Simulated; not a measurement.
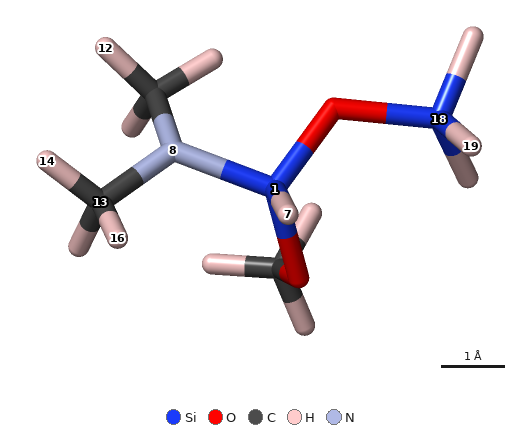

*The structure as given in the input (stick view, seen at a tilt; atoms are numbered from 1 in the order of the input).*

Bond lengths as drawn: C–H 1.10 to 1.11 Å, C–N 1.48 to 1.49 Å, C–O 1.46 Å, H–Si 1.45 Å, N–Si 1.74 Å and O–Si 1.68 to 1.71 Å.

Molecular dynamics, with input and output: C₃H₁₃NO₂Si₂ (part 1 of 5)

System: C₃H₁₃NO₂Si₂.
Method: RKS B3LYP-D4/STO-3G.

It belongs to a series of runs on one base structure; here: dynamics from the start. Figures and captions count atoms from 1; the log counts them from 0 in places.

What the program printed
```
Engine: dft, x86_64-unknown-linux-gnu
Functional definition: B3LYP
  parameter a0 = 0.2
  parameter ax = 0.72
  parameter ac = 0.81
  exchange = (1 - a0 - ax)*slater_x + ax*b88_x + a0*exact_x
  correlation = (1 - ac)*vwn_rpa_c + ac*lyp_c
894 factors; integrals over basis functions are off by at most 1.1e-5 eV
mean field evaluation 1: about -24362.4251 eV, gradient 3.7e1 eV
mean field evaluation 2: about -24361.7512 eV, gradient 4.2e1 eV
mean field evaluation 4: about -24366.8114 eV, gradient 2.0e0 eV
mean field evaluation 8: about -24366.7379 eV, gradient 1.2e-1 eV
mean field -24366.73791205 eV, -895.4611018995 hartree, gradient 3.1e-5 eV, S^2 0.000000; 0 other end points of the search recorded, 0 dependent functions left out
the calculation of the forces begins
reference -24366.73817389 eV, -895.4611115220 hartree; 41, 41 occupied and 20, 20 virtual orbitals, 894 factors
md step     0: t =     0.00 fs  T =   300.0 K  F+E_penalty+E_count = -24367.63487530 eV  E_kin = 0.736782 eV  conserved = -24366.89809331 eV  (24 SCF iters)
these checks for a lower state are left out or cut short: starts, cluster_reference, orbital_swaps, neighbouring_geometries, increment
894 factors; integrals over basis functions are off by at most 1.2e-5 eV
mean field evaluation 16: about -24366.7996 eV, gradient 8.7e-1 eV
mean field -24366.71842510 eV, -895.4603857675 hartree, gradient 1.0e-5 eV, S^2 0.000000; 0 other end points of the search recorded, 0 dependent functions left out
the calculation of the forces begins
reference -24366.71868681 eV, -895.4603953853 hartree; 41, 41 occupied and 20, 20 virtual orbitals, 894 factors
md step     1: t =     0.50 fs  T =   292.1 K  F+E_penalty+E_count = -24367.61503307 eV  E_kin = 0.717304 eV  conserved = -24366.89772884 eV  (28 SCF iters, 3 dispersion substeps)
[... from here on the SCF iterations and repeated set-up lines of each step are left out, up to the last step ...]
md step     2: t =     1.00 fs  T =   270.6 K  F+E_penalty+E_count = -24367.56129170 eV  E_kin = 0.664544 eV  conserved = -24366.89674802 eV  (28 SCF iters, 3 dispersion substeps)
md step     3: t =     1.50 fs  T =   241.6 K  F+E_penalty+E_count = -24367.48890109 eV  E_kin = 0.593411 eV  conserved = -24366.89549039 eV  (28 SCF iters, 3 dispersion substeps)
md step     4: t =     2.00 fs  T =   212.9 K  F+E_penalty+E_count = -24367.41734335 eV  E_kin = 0.522909 eV  conserved = -24366.89443467 eV  (28 SCF iters, 3 dispersion substeps)
md step     5: t =     2.50 fs  T =   191.0 K  F+E_penalty+E_count = -24367.36297450 eV  E_kin = 0.468995 eV  conserved = -24366.89397939 eV  (28 SCF iters, 3 dispersion substeps)
md step     6: t =     3.00 fs  T =   178.6 K  F+E_penalty+E_count = -24367.33292990 eV  E_kin = 0.438689 eV  conserved = -24366.89424058 eV  (28 SCF iters, 3 dispersion substeps)
md step     7: t =     3.50 fs  T =   174.4 K  F+E_penalty+E_count = -24367.32332421 eV  E_kin = 0.428321 eV  conserved = -24366.89500332 eV  (28 SCF iters, 3 dispersion substeps)
md step     8: t =     4.00 fs  T =   173.7 K  F+E_penalty+E_count = -24367.32245127 eV  E_kin = 0.426585 eV  conserved = -24366.89586602 eV  (28 SCF iters, 3 dispersion substeps)
md step     9: t =     4.50 fs  T =   171.2 K  F+E_penalty+E_count = -24367.31689469 eV  E_kin = 0.420440 eV  conserved = -24366.89645456 eV  (28 SCF iters, 3 dispersion substeps)
md step    10: t =     5.00 fs  T =   163.2 K  F+E_penalty+E_count = -24367.29735275 eV  E_kin = 0.400786 eV  conserved = -24366.89656656 eV  (28 SCF iters, 3 dispersion substeps)
md step    11: t =     5.50 fs  T =   148.9 K  F+E_penalty+E_count = -24367.26191676 eV  E_kin = 0.365719 eV  conserved = -24366.89619791 eV  (28 SCF iters, 3 dispersion substeps)
md step    12: t =     6.00 fs  T =   130.6 K  F+E_penalty+E_count = -24367.21623795 eV  E_kin = 0.320735 eV  conserved = -24366.89550321 eV  (28 SCF iters, 3 dispersion substeps)
md step    13: t =     6.50 fs  T =   112.6 K  F+E_penalty+E_count = -24367.17115841 eV  E_kin = 0.276432 eV  conserved = -24366.89472672 eV  (28 SCF iters, 3 dispersion substeps)
md step    14: t =     7.00 fs  T =    99.6 K  F+E_penalty+E_count = -24367.13885862 eV  E_kin = 0.244728 eV  conserved = -24366.89413054 eV  (22 SCF iters, 3 dispersion substeps)
md step    15: t =     7.50 fs  T =    95.6 K  F+E_penalty+E_count = -24367.12871728 eV  E_kin = 0.234803 eV  conserved = -24366.89391448 eV  (22 SCF iters, 3 dispersion substeps)
md step    16: t =     8.00 fs  T =   101.8 K  F+E_penalty+E_count = -24367.14415590 eV  E_kin = 0.250005 eV  conserved = -24366.89415045 eV  (22 SCF iters, 3 dispersion substeps)
md step    17: t =     8.50 fs  T =   116.8 K  F+E_penalty+E_count = -24367.18150049 eV  E_kin = 0.286741 eV  conserved = -24366.89475967 eV  (22 SCF iters, 3 dispersion substeps)
md step    18: t =     9.00 fs  T =   136.7 K  F+E_penalty+E_count = -24367.23121472 eV  E_kin = 0.335670 eV  conserved = -24366.89554500 eV  (25 SCF iters, 3 dispersion substeps)
md step    19: t =     9.50 fs  T =   156.7 K  F+E_penalty+E_count = -24367.28100820 eV  E_kin = 0.384749 eV  conserved = -24366.89625924 eV  (28 SCF iters, 3 dispersion substeps)
md step    20: t =    10.00 fs  T =   172.3 K  F+E_penalty+E_count = -24367.31975714 eV  E_kin = 0.423081 eV  conserved = -24366.89667615 eV  (28 SCF iters, 3 dispersion substeps)
md step    21: t =    10.50 fs  T =   180.9 K  F+E_penalty+E_count = -24367.34105803 eV  E_kin = 0.444398 eV  conserved = -24366.89666004 eV  (28 SCF iters, 3 dispersion substeps)
md step    22: t =    11.00 fs  T =   182.9 K  F+E_penalty+E_count = -24367.34531010 eV  E_kin = 0.449087 eV  conserved = -24366.89622282 eV  (28 SCF iters, 3 dispersion substeps)
md step    23: t =    11.50 fs  T =   180.7 K  F+E_penalty+E_count = -24367.33943278 eV  E_kin = 0.443881 eV  conserved = -24366.89555170 eV  (28 SCF iters, 3 dispersion substeps)
md step    24: t =    12.00 fs  T =   178.7 K  F+E_penalty+E_count = -24367.33386835 eV  E_kin = 0.438906 eV  conserved = -24366.89496203 eV  (28 SCF iters, 3 dispersion substeps)
md step    25: t =    12.50 fs  T =   180.3 K  F+E_penalty+E_count = -24367.33768580 eV  E_kin = 0.442927 eV  conserved = -24366.89475848 eV  (28 SCF iters, 3 dispersion substeps)
md step    26: t =    13.00 fs  T =   186.9 K  F+E_penalty+E_count = -24367.35395654 eV  E_kin = 0.458895 eV  conserved = -24366.89506167 eV  (28 SCF iters, 3 dispersion substeps)
md step    27: t =    13.50 fs  T =   196.4 K  F+E_penalty+E_count = -24367.37797425 eV  E_kin = 0.482250 eV  conserved = -24366.89572383 eV  (28 SCF iters, 3 dispersion substeps)
md step    28: t =    14.00 fs  T =   204.8 K  F+E_penalty+E_count = -24367.39950574 eV  E_kin = 0.503091 eV  conserved = -24366.89641430 eV  (28 SCF iters, 3 dispersion substeps)
md step    29: t =    14.50 fs  T =   208.1 K  F+E_penalty+E_count = -24367.40783029 eV  E_kin = 0.511026 eV  conserved = -24366.89680453 eV  (28 SCF iters, 3 dispersion substeps)
md step    30: t =    15.00 fs  T =   203.6 K  F+E_penalty+E_count = -24367.39679873 eV  E_kin = 0.500073 eV  conserved = -24366.89672604 eV  (28 SCF iters, 3 dispersion substeps)
md step    31: t =    15.50 fs  T =   191.9 K  F+E_penalty+E_count = -24367.36750135 eV  E_kin = 0.471280 eV  conserved = -24366.89622099 eV  (27 SCF iters, 3 dispersion substeps)
md step    32: t =    16.00 fs  T =   176.0 K  F+E_penalty+E_count = -24367.32770663 eV  E_kin = 0.432214 eV  conserved = -24366.89549253 eV  (27 SCF iters, 3 dispersion substeps)
md step    33: t =    16.50 fs  T =   160.4 K  F+E_penalty+E_count = -24367.28873707 eV  E_kin = 0.393924 eV  conserved = -24366.89481264 eV  (27 SCF iters, 3 dispersion substeps)
md step    34: t =    17.00 fs  T =   149.4 K  F+E_penalty+E_count = -24367.26122498 eV  E_kin = 0.366806 eV  conserved = -24366.89441890 eV  (27 SCF iters, 3 dispersion substeps)
md step    35: t =    17.50 fs  T =   145.3 K  F+E_penalty+E_count = -24367.25136793 eV  E_kin = 0.356932 eV  conserved = -24366.89443552 eV  (27 SCF iters, 3 dispersion substeps)
md step    36: t =    18.00 fs  T =   148.3 K  F+E_penalty+E_count = -24367.25896215 eV  E_kin = 0.364126 eV  conserved = -24366.89483586 eV  (27 SCF iters, 3 dispersion substeps)
md step    37: t =    18.50 fs  T =   155.7 K  F+E_penalty+E_count = -24367.27777906 eV  E_kin = 0.382307 eV  conserved = -24366.89547209 eV  (23 SCF iters, 3 dispersion substeps)
md step    38: t =    19.00 fs  T =   163.6 K  F+E_penalty+E_count = -24367.29791368 eV  E_kin = 0.401793 eV  conserved = -24366.89612078 eV  (27 SCF iters, 3 dispersion substeps)
md step    39: t =    19.50 fs  T =   168.0 K  F+E_penalty+E_count = -24367.30920873 eV  E_kin = 0.412634 eV  conserved = -24366.89657482 eV  (27 SCF iters, 3 dispersion substeps)
md step    40: t =    20.00 fs  T =   166.1 K  F+E_penalty+E_count = -24367.30458528 eV  E_kin = 0.407902 eV  conserved = -24366.89668374 eV  (27 SCF iters, 3 dispersion substeps)
md step    41: t =    20.50 fs  T =   157.2 K  F+E_penalty+E_count = -24367.28244443 eV  E_kin = 0.386053 eV  conserved = -24366.89639192 eV  (27 SCF iters, 3 dispersion substeps)
md step    42: t =    21.00 fs  T =   143.2 K  F+E_penalty+E_count = -24367.24751087 eV  E_kin = 0.351747 eV  conserved = -24366.89576360 eV  (27 SCF iters, 3 dispersion substeps)
md step    43: t =    21.50 fs  T =   128.2 K  F+E_penalty+E_count = -24367.20974963 eV  E_kin = 0.314762 eV  conserved = -24366.89498743 eV  (27 SCF iters, 3 dispersion substeps)
md step    44: t =    22.00 fs  T =   116.9 K  F+E_penalty+E_count = -24367.18134482 eV  E_kin = 0.287008 eV  conserved = -24366.89433702 eV  (27 SCF iters, 3 dispersion substeps)
md step    45: t =    22.50 fs  T =   113.3 K  F+E_penalty+E_count = -24367.17239226 eV  E_kin = 0.278310 eV  conserved = -24366.89408213 eV  (27 SCF iters, 3 dispersion substeps)
md step    46: t =    23.00 fs  T =   119.1 K  F+E_penalty+E_count = -24367.18676865 eV  E_kin = 0.292410 eV  conserved = -24366.89435823 eV  (21 SCF iters, 3 dispersion substeps)
md step    47: t =    23.50 fs  T =   132.4 K  F+E_penalty+E_count = -24367.22012269 eV  E_kin = 0.325048 eV  conserved = -24366.89507450 eV  (28 SCF iters, 3 dispersion substeps)
md step    48: t =    24.00 fs  T =   148.8 K  F+E_penalty+E_count = -24367.26131251 eV  E_kin = 0.365374 eV  conserved = -24366.89593859 eV  (28 SCF iters, 3 dispersion substeps)
md step    49: t =    24.50 fs  T =   163.0 K  F+E_penalty+E_count = -24367.29689684 eV  E_kin = 0.400301 eV  conserved = -24366.89659584 eV  (27 SCF iters, 3 dispersion substeps)
md step    50: t =    25.00 fs  T =   170.9 K  F+E_penalty+E_count = -24367.31656594 eV  E_kin = 0.419764 eV  conserved = -24366.89680207 eV  (27 SCF iters, 3 dispersion substeps)
md step    51: t =    25.50 fs  T =   171.2 K  F+E_penalty+E_count = -24367.31692592 eV  E_kin = 0.420403 eV  conserved = -24366.89652290 eV  (27 SCF iters, 3 dispersion substeps)
md step    52: t =    26.00 fs  T =   165.4 K  F+E_penalty+E_count = -24367.30210646 eV  E_kin = 0.406188 eV  conserved = -24366.89591862 eV  (27 SCF iters, 3 dispersion substeps)
md step    53: t =    26.50 fs  T =   157.2 K  F+E_penalty+E_count = -24367.28134713 eV  E_kin = 0.386096 eV  conserved = -24366.89525091 eV  (27 SCF iters, 3 dispersion substeps)
md step    54: t =    27.00 fs  T =   150.7 K  F+E_penalty+E_count = -24367.26497391 eV  E_kin = 0.370209 eV  conserved = -24366.89476500 eV  (27 SCF iters, 3 dispersion substeps)
md step    55: t =    27.50 fs  T =   149.0 K  F+E_penalty+E_count = -24367.26056721 eV  E_kin = 0.365963 eV  conserved = -24366.89460432 eV  (25 SCF iters, 3 dispersion substeps)
md step    56: t =    28.00 fs  T =   153.1 K  F+E_penalty+E_count = -24367.27067075 eV  E_kin = 0.375888 eV  conserved = -24366.89478280 eV  (27 SCF iters, 3 dispersion substeps)
md step    57: t =    28.50 fs  T =   161.8 K  F+E_penalty+E_count = -24367.29251170 eV  E_kin = 0.397303 eV  conserved = -24366.89520824 eV  (27 SCF iters, 3 dispersion substeps)
md step    58: t =    29.00 fs  T =   172.5 K  F+E_penalty+E_count = -24367.31939721 eV  E_kin = 0.423663 eV  conserved = -24366.89573432 eV  (27 SCF iters, 3 dispersion substeps)
md step    59: t =    29.50 fs  T =   181.9 K  F+E_penalty+E_count = -24367.34302395 eV  E_kin = 0.446818 eV  conserved = -24366.89620597 eV  (27 SCF iters, 3 dispersion substeps)
md step    60: t =    30.00 fs  T =   187.1 K  F+E_penalty+E_count = -24367.35593898 eV  E_kin = 0.459440 eV  conserved = -24366.89649877 eV  (27 SCF iters, 3 dispersion substeps)
md step    61: t =    30.50 fs  T =   186.1 K  F+E_penalty+E_count = -24367.35353904 eV  E_kin = 0.456998 eV  conserved = -24366.89654090 eV  (28 SCF iters, 3 dispersion substeps)
md step    62: t =    31.00 fs  T =   178.7 K  F+E_penalty+E_count = -24367.33521111 eV  E_kin = 0.438884 eV  conserved = -24366.89632760 eV  (28 SCF iters, 3 dispersion substeps)
md step    63: t =    31.50 fs  T =   166.3 K  F+E_penalty+E_count = -24367.30438353 eV  E_kin = 0.408457 eV  conserved = -24366.89592627 eV  (27 SCF iters, 3 dispersion substeps)
md step    64: t =    32.00 fs  T =   151.5 K  F+E_penalty+E_count = -24367.26744125 eV  E_kin = 0.371980 eV  conserved = -24366.89546163 eV  (28 SCF iters, 3 dispersion substeps)
md step    65: t =    32.50 fs  T =   137.1 K  F+E_penalty+E_count = -24367.23173111 eV  E_kin = 0.336647 eV  conserved = -24366.89508424 eV  (25 SCF iters, 3 dispersion substeps)
md step    66: t =    33.00 fs  T =   125.5 K  F+E_penalty+E_count = -24367.20321195 eV  E_kin = 0.308300 eV  conserved = -24366.89491224 eV  (25 SCF iters, 3 dispersion substeps)
md step    67: t =    33.50 fs  T =   117.9 K  F+E_penalty+E_count = -24367.18464370 eV  E_kin = 0.289671 eV  conserved = -24366.89497261 eV  (26 SCF iters, 3 dispersion substeps)
md step    68: t =    34.00 fs  T =   114.0 K  F+E_penalty+E_count = -24367.17518967 eV  E_kin = 0.280008 eV  conserved = -24366.89518159 eV  (26 SCF iters, 3 dispersion substeps)
md step    69: t =    34.50 fs  T =   112.5 K  F+E_penalty+E_count = -24367.17168963 eV  E_kin = 0.276297 eV  conserved = -24366.89539273 eV  (25 SCF iters, 3 dispersion substeps)
md step    70: t =    35.00 fs  T =   112.1 K  F+E_penalty+E_count = -24367.17087084 eV  E_kin = 0.275384 eV  conserved = -24366.89548700 eV  (26 SCF iters, 3 dispersion substeps)
md step    71: t =    35.50 fs  T =   112.3 K  F+E_penalty+E_count = -24367.17115715 eV  E_kin = 0.275716 eV  conserved = -24366.89544158 eV  (26 SCF iters, 3 dispersion substeps)
md step    72: t =    36.00 fs  T =   113.1 K  F+E_penalty+E_count = -24367.17306165 eV  E_kin = 0.277735 eV  conserved = -24366.89532633 eV  (26 SCF iters, 3 dispersion substeps)
md step    73: t =    36.50 fs  T =   115.2 K  F+E_penalty+E_count = -24367.17818103 eV  E_kin = 0.282939 eV  conserved = -24366.89524204 eV  (25 SCF iters, 3 dispersion substeps)
md step    74: t =    37.00 fs  T =   119.1 K  F+E_penalty+E_count = -24367.18770183 eV  E_kin = 0.292445 eV  conserved = -24366.89525715 eV  (25 SCF iters, 3 dispersion substeps)
md step    75: t =    37.50 fs  T =   124.6 K  F+E_penalty+E_count = -24367.20141280 eV  E_kin = 0.306057 eV  conserved = -24366.89535608 eV  (26 SCF iters, 3 dispersion substeps)
md step    76: t =    38.00 fs  T =   131.2 K  F+E_penalty+E_count = -24367.21775835 eV  E_kin = 0.322264 eV  conserved = -24366.89549452 eV  (26 SCF iters, 3 dispersion substeps)
md step    77: t =    38.50 fs  T =   138.0 K  F+E_penalty+E_count = -24367.23455934 eV  E_kin = 0.338946 eV  conserved = -24366.89561373 eV  (25 SCF iters, 3 dispersion substeps)
md step    78: t =    39.00 fs  T =   144.2 K  F+E_penalty+E_count = -24367.24992323 eV  E_kin = 0.354248 eV  conserved = -24366.89567540 eV  (26 SCF iters, 3 dispersion substeps)
md step    79: t =    39.50 fs  T =   149.5 K  F+E_penalty+E_count = -24367.26285066 eV  E_kin = 0.367179 eV  conserved = -24366.89567212 eV  (26 SCF iters, 3 dispersion substeps)
md step    80: t =    40.00 fs  T =   153.8 K  F+E_penalty+E_count = -24367.27336240 eV  E_kin = 0.377737 eV  conserved = -24366.89562492 eV  (27 SCF iters, 3 dispersion substeps)
md step    81: t =    40.50 fs  T =   157.4 K  F+E_penalty+E_count = -24367.28218755 eV  E_kin = 0.386618 eV  conserved = -24366.89556952 eV  (26 SCF iters, 3 dispersion substeps)
md step    82: t =    41.00 fs  T =   160.7 K  F+E_penalty+E_count = -24367.29020615 eV  E_kin = 0.394666 eV  conserved = -24366.89554014 eV  (27 SCF iters, 3 dispersion substeps)
md step    83: t =    41.50 fs  T =   163.8 K  F+E_penalty+E_count = -24367.29790076 eV  E_kin = 0.402344 eV  conserved = -24366.89555677 eV  (27 SCF iters, 3 dispersion substeps)
md step    84: t =    42.00 fs  T =   166.7 K  F+E_penalty+E_count = -24367.30503158 eV  E_kin = 0.409412 eV  conserved = -24366.89561968 eV  (26 SCF iters, 3 dispersion substeps)
md step    85: t =    42.50 fs  T =   168.9 K  F+E_penalty+E_count = -24367.31061451 eV  E_kin = 0.414898 eV  conserved = -24366.89571616 eV  (27 SCF iters, 3 dispersion substeps)
md step    86: t =    43.00 fs  T =   169.9 K  F+E_penalty+E_count = -24367.31313175 eV  E_kin = 0.417308 eV  conserved = -24366.89582420 eV  (27 SCF iters, 3 dispersion substeps)
md step    87: t =    43.50 fs  T =   169.0 K  F+E_penalty+E_count = -24367.31091329 eV  E_kin = 0.415004 eV  conserved = -24366.89590883 eV  (27 SCF iters, 3 dispersion substeps)
md step    88: t =    44.00 fs  T =   165.6 K  F+E_penalty+E_count = -24367.30271793 eV  E_kin = 0.406796 eV  conserved = -24366.89592191 eV  (27 SCF iters, 3 dispersion substeps)
md step    89: t =    44.50 fs  T =   159.9 K  F+E_penalty+E_count = -24367.28848284 eV  E_kin = 0.392661 eV  conserved = -24366.89582160 eV  (27 SCF iters, 3 dispersion substeps)
md step    90: t =    45.00 fs  T =   152.4 K  F+E_penalty+E_count = -24367.26991945 eV  E_kin = 0.374311 eV  conserved = -24366.89560819 eV  (27 SCF iters, 3 dispersion substeps)
md step    91: t =    45.50 fs  T =   144.6 K  F+E_penalty+E_count = -24367.25043112 eV  E_kin = 0.355085 eV  conserved = -24366.89534573 eV  (27 SCF iters, 3 dispersion substeps)
md step    92: t =    46.00 fs  T =   138.0 K  F+E_penalty+E_count = -24367.23410490 eV  E_kin = 0.338972 eV  conserved = -24366.89513272 eV  (27 SCF iters, 3 dispersion substeps)
md step    93: t =    46.50 fs  T =   134.0 K  F+E_penalty+E_count = -24367.22421005 eV  E_kin = 0.329164 eV  conserved = -24366.89504613 eV  (24 SCF iters, 3 dispersion substeps)
md step    94: t =    47.00 fs  T =   133.1 K  F+E_penalty+E_count = -24367.22202945 eV  E_kin = 0.326926 eV  conserved = -24366.89510302 eV  (28 SCF iters, 3 dispersion substeps)
md step    95: t =    47.50 fs  T =   134.9 K  F+E_penalty+E_count = -24367.22659160 eV  E_kin = 0.331326 eV  conserved = -24366.89526539 eV  (27 SCF iters, 3 dispersion substeps)
md step    96: t =    48.00 fs  T =   138.4 K  F+E_penalty+E_count = -24367.23525577 eV  E_kin = 0.339787 eV  conserved = -24366.89546926 eV  (27 SCF iters, 3 dispersion substeps)
md step    97: t =    48.50 fs  T =   142.1 K  F+E_penalty+E_count = -24367.24472482 eV  E_kin = 0.349075 eV  conserved = -24366.89564994 eV  (27 SCF iters, 3 dispersion substeps)
md step    98: t =    49.00 fs  T =   145.1 K  F+E_penalty+E_count = -24367.25208007 eV  E_kin = 0.356322 eV  conserved = -24366.89575828 eV  (27 SCF iters, 3 dispersion substeps)
md step    99: t =    49.50 fs  T =   146.5 K  F+E_penalty+E_count = -24367.25557634 eV  E_kin = 0.359807 eV  conserved = -24366.89576901 eV  (25 SCF iters, 3 dispersion substeps)
md step   100: t =    50.00 fs  T =   146.3 K  F+E_penalty+E_count = -24367.25502155 eV  E_kin = 0.359330 eV  conserved = -24366.89569157 eV  (26 SCF iters, 3 dispersion substeps)
md step   101: t =    50.50 fs  T =   145.0 K  F+E_penalty+E_count = -24367.25160025 eV  E_kin = 0.356027 eV  conserved = -24366.89557298 eV  (26 SCF iters, 3 dispersion substeps)
md step   102: t =    51.00 fs  T =   143.2 K  F+E_penalty+E_count = -24367.24715458 eV  E_kin = 0.351680 eV  conserved = -24366.89547411 eV  (27 SCF iters, 3 dispersion substeps)
```

Run time: the B3LYP-D4/STO-3G dynamics run behind this (21 atoms in its input) needed 19 min (wall time) on one thread of AMD EPYC 7R13 (Zen 3), with a peak memory of 0.19 GiB. Command: `dft run input.yaml --threads 1 --pin off --max-ram 2048MiB --backend cpu --events-out ev --progress --plain --runs-dir out`. The host was shared, and the program was a development build.
